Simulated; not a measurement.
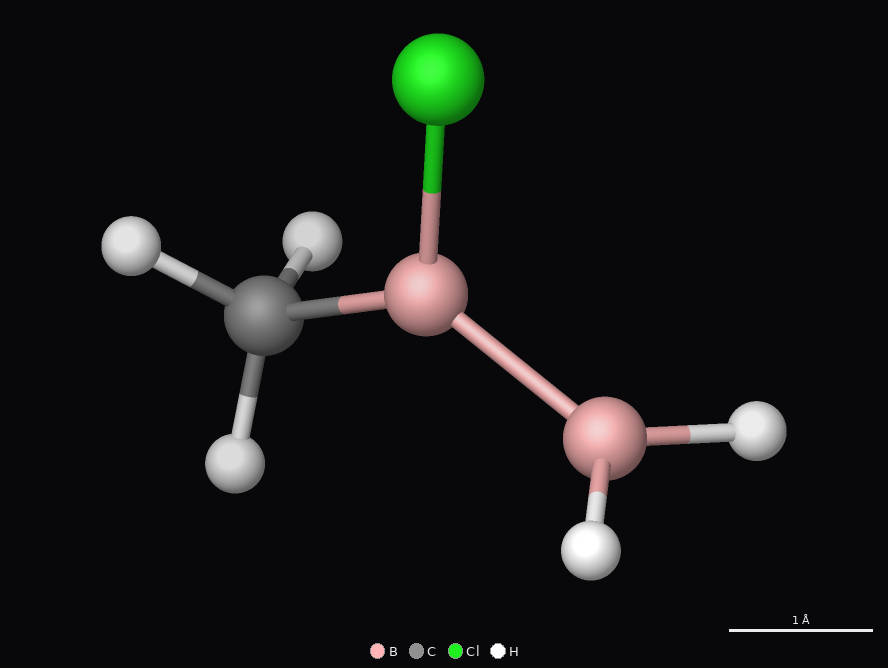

Starting geometry of the run.

Input file:

```yaml
crystal:
  periodic: [false, false, false]
  atoms:
    - {symbol: B, position_ang: [-0.424069, 1.428270, -0.655028]}
    - {symbol: B, position_ang: [-0.072571, -0.170918, -0.394881]}
    - {symbol: C, position_ang: [0.360960, -0.925340, 0.894090]}
    - {symbol: Cl, position_ang: [-0.189349, -1.085695, -1.915395]}
    - {symbol: H, position_ang: [-1.549652, 1.836451, -0.598853]}
    - {symbol: H, position_ang: [0.420706, 2.220569, -0.962945]}
    - {symbol: H, position_ang: [-0.000589, -1.956025, 0.921330]}
    - {symbol: H, position_ang: [1.458560, -0.980338, 0.876987]}
    - {symbol: H, position_ang: [0.084403, -0.413275, 1.817795]}
basis:
  gaussian: {orbitals: def2-SVP}
hamiltonian: {xc: {name: r2SCAN}, dispersion: d3bj}
md: {timestep: 1 fs, n_steps: 20, ensemble: nvt_langevin, temperature: 1000, initial_velocities: maxwell_boltzmann, friction: 0.01, seed: 462}
```

Command:

```sh
dft run in.yaml --threads 2 --pin off --events-out ev --progress --plain --max-ram 4352MiB
```

Result (its end):

```
mean field -14984.90603017 eV, -550.6851394748 hartree, gradient 1.4e-5 eV, S^2 0.000000; 1 other end points of the search recorded, 0 dependent functions left out
the calculation of the forces begins
reference -14984.90603974 eV, -550.6851398261 hartree; 19, 19 occupied and 66, 66 virtual orbitals, 951 factors
md step    20: t =    20.00 fs  T =   746.6 K  F+E_penalty+E_count = -14984.95227671 eV  E_kin = 0.868536 eV  (27 SCF iters, 3 dispersion substeps)
Total energy: -14984.95228627 eV, -550.6868393549 hartree
Atom 0 at    -0.599582     1.491158    -0.682259 Å, force    -0.870500     0.576845    -0.331166 eV/Å
Atom 1 at    -0.180253    -0.163979    -0.415617 Å, force    -0.302626     1.814160    -0.708460 eV/Å
Atom 2 at     0.196799    -0.777755     0.945723 Å, force     0.776882     0.045116     1.769741 eV/Å
Atom 3 at    -0.058407    -1.142172    -1.942458 Å, force    -0.003005     0.296258     0.700129 eV/Å
Atom 4 at    -1.730875     2.167740    -0.844744 Å, force     1.642033    -1.323969     0.340076 eV/Å
Atom 5 at     0.393136     2.222832    -0.768748 Å, force    -0.329378    -0.197671    -0.004004 eV/Å
Atom 6 at     0.176405    -1.869351     0.712445 Å, force    -0.173809     0.178968     1.219177 eV/Å
Atom 7 at     1.181417    -0.530950     1.465925 Å, force    -0.126441    -0.284313    -1.566692 eV/Å
Atom 8 at    -0.321293    -0.347840     1.881595 Å, force    -0.613156    -1.105394    -1.418801 eV/Å
Dipole moment:     0.081010     0.009874     0.360565 e Å
```

Self-consistency was reached.

Timing: the run behind this (9 atoms in its input) took 50 s (wall time) on 2 threads of Arm Neoverse V1. The host was shared with other jobs. The program was a development build.
